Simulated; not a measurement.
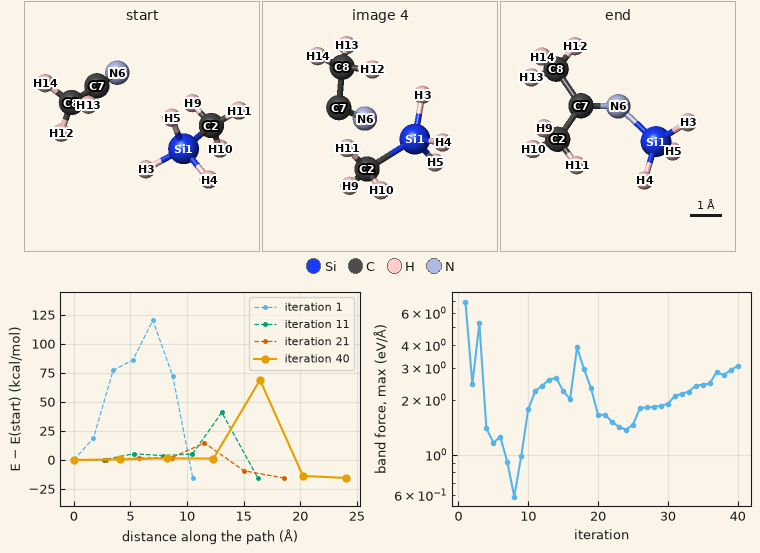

A search for the minimum-energy path of C3H9NSi, made up of CH₆Si and C2H3N by the nudged elastic band. Images are numbered from 0 (start) to 6 (end). The plot follows the band through its iterations. A ball-and-stick model, seen from a free direction.

Computed with RKS PBE0-D4/def2-SVP. Run with 5 movable images; climbing image.

Did the band converge, and can the barrier be trusted?

The result isn't final. The band hadn't converged when the run stopped after 40 iterations. The largest component of the band force went from 6.9 to 3.1 eV/Å. The barrier read from it is provisional: over the last two iterations the highest image moved from 57.0 kcal/mol to 68.9 kcal/mol. The largest force component is 1.03 eV/Å at the start and 0.29 eV/Å at the end; unless such forces sit on atoms held in place, that end is no minimum, and the barrier measured from it can be far off. The first iteration put the highest image at 120.4 kcal/mol. The energy climbs by 68.9 kcal/mol to image 4 and then falls by 84.4 kcal/mol, so the end point sits at −15.5 kcal/mol.

Limits of the set-up: the start holds two separate molecules, 2.7 Å apart at their closest, whose relative position is a soft coordinate.

Timing: the run behind this (14 atoms in its input) lasted 2.8 min of wall time on 8 threads of Intel Xeon Platinum 8488C. Launch command: `dft run in.yaml --threads 8 --pin off --events-out ev --progress --plain --max-ram 19148MiB`. The host was shared, and the program was a development build.
